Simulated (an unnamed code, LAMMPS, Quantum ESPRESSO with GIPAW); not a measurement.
# P8O20: which units give the 17O lines?

The model is a phosphate glass of 28 atoms, P8O20, relaxed by DFT. Its 17O parameters were calculated by GIPAW (PBE, shifts against liquid water), field gradients by PAW.

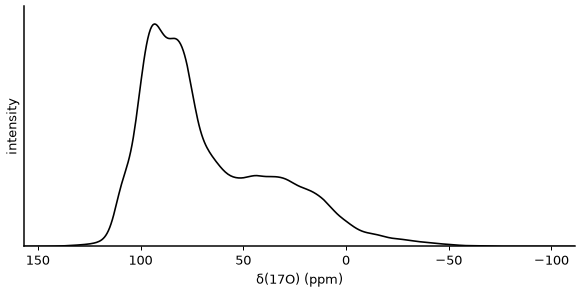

Simulated spectrum: 17O fast MAS, 16.4 T (94.7 MHz), central transition to second order, lines broadened by 8 ppm; rigid lattice, with dipolar and J couplings and satellite transitions left out. Well-separated maxima, weaker and overlapping ones left out (ppm: height): 93.2: 1.00.

```tsv
line	δ_iso (ppm)	span on the shift scale (ppm)	|C_Q| (MHz)	η_Q
1	124.1	88.4	9.17	0.40
2	121.9	88.8	9.04	0.31
3	118.5	96.1	9.27	0.41
4	116.2	81.0	4.76	0.03
5	115.0	72.2	5.01	0.20
6	114.5	94.8	9.20	0.40
7	113.6	92.6	9.53	0.35
8	113.5	99.5	9.37	0.31
9	112.7	92.9	9.25	0.32
10	110.7	91.1	9.68	0.15
11	109.0	101.9	9.52	0.25
12	107.5	78.6	4.90	0.07
13	106.5	77.5	4.91	0.07
14	105.0	106.2	9.66	0.27
15	105.0	68.4	5.20	0.16
16	104.4	105.5	9.74	0.19
17	104.1	82.9	4.95	0.09
18	103.0	76.9	5.02	0.06
19	100.9	110.8	10.12	0.23
20	99.6	79.6	4.89	0.10
```

Q: Sort the O atoms by their surroundings.

In the model: bridging P-O-P: lines 1, 2, 3, 6, 7, 8, 9, 10, 11, 14, 16, 19; non-bridging P-O: lines 4, 5, 12, 13, 15, 17, 18, 20. The classes stand apart in shift or in quadrupolar coupling.

```tsv
atom	surroundings	mean bond (Å)	bridge angle (°)	δ_iso (ppm)
O21	bridging P-O-P	1.612	134	124.1
O20	bridging P-O-P	1.617	135	121.9
O19	bridging P-O-P	1.614	133	118.5
O13	non-bridging P-O	1.455	-	116.2
O22	non-bridging P-O	1.453	-	115.0
O18	bridging P-O-P	1.606	134	114.5
O10	bridging P-O-P	1.610	138	113.6
O26	bridging P-O-P	1.609	136	113.5
O28	bridging P-O-P	1.608	137	112.7
O11	bridging P-O-P	1.598	147	110.7
O27	bridging P-O-P	1.603	144	109.0
O14	non-bridging P-O	1.453	-	107.5
O9	non-bridging P-O	1.451	-	106.5
O24	bridging P-O-P	1.596	142	105.0
O16	non-bridging P-O	1.453	-	105.0
O23	bridging P-O-P	1.604	146	104.4
O15	non-bridging P-O	1.454	-	104.1
O12	non-bridging P-O	1.454	-	103.0
O17	bridging P-O-P	1.595	149	100.9
O25	non-bridging P-O	1.453	-	99.6
```

Non-bridging oxygens have smaller couplings than bridging ones (mean P_Q 5.0 against 9.6 MHz). Over the 12 sites of class bridging P-O-P, δ_iso falls with the mean bridging angle, by 1.0 ppm for each degree (correlation -0.85). A cell this small, quenched at 20 K/ps, samples local units but gives no reliable shares of them. In tests on four oxide crystals this set-up gave field gradients 4 to 9 % above those of a second PAW code at oxygen, and 6 % below at Al in corundum. The k mesh (2×2×2, shifted) is coarse and was not converged for this cell. The reference line of 17O has a scatter of 5.0 ppm.

Measured cost of this study's runs, whether or not they are used above (PBE, P2O5, 28 atoms, k-mesh 2×2×2), on shared hosts:

| program | run | cutoff | hardware | wall time |
| --- | --- | --- | --- | --- |
| unnamed code | SCF and fields at the nuclei | 420 eV | 4 threads of Arm Neoverse V1 | 13 s |

Each time is that of one step. Some steps read the files of earlier runs, which need not all be listed here.

[Logs are printed without paths, hosts, clocks, repeated set-up lines and the standing remarks that a program may print on its own settings, such as how far it seeks lower states.]

[Hosts, paths, dates, database ids (printed as entryN), source tags and the programs' standing remarks are cut or masked in the printed files.]

[Where a shifted k mesh is named, it is that of the shielding runs; field gradients and relaxations by the unnamed code can have run on the unshifted mesh.]

[This study's Quantum ESPRESSO runs used a patched development version (8.0dev).]
